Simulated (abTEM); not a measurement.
# ZnFe₃C along [001]: contrast against defocus

ZnFe₃C in the cubic space group Pm3̄m; a = 3.784 Å. Simulated picture (abTEM, multislice) for a parallel beam of 200 keV electrons through 15 Å of crystal, with a spherical aberration of 10 µm and a 35 mrad aperture. Underfocus counts as positive. On the right, the intensity at the marked columns in five pictures at separate settings of the focus.

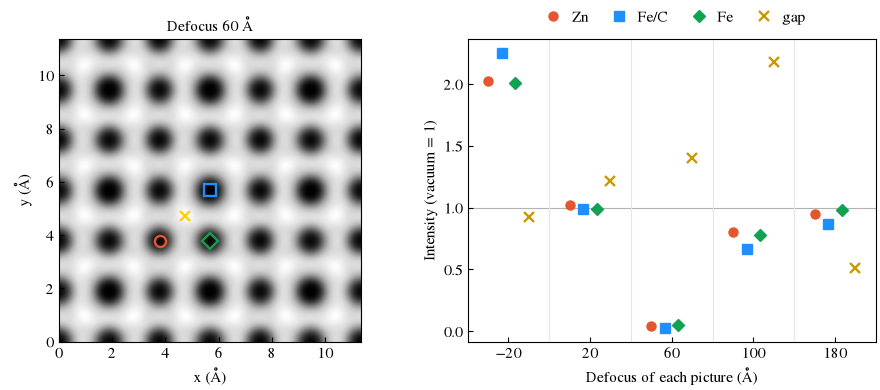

The Fe/C column is dark at a defocus of 60 Å (0.03 of the vacuum level) and bright at −20 Å (2.25). Whether atoms look dark or bright is a matter of focus, which is why such pictures are read beside a simulation. In the picture shown, the darkest of these places is the Fe/C column (0.03) and the brightest the gap (1.40). The run says nothing on whether this crystal structure is the stable one.

Run time: 3.8 s on 1 thread of Intel Xeon Platinum 8581C at 2.30GHz (Emerald Rapids), shared host (abTEM, HRTEM image, ZnFe3C).
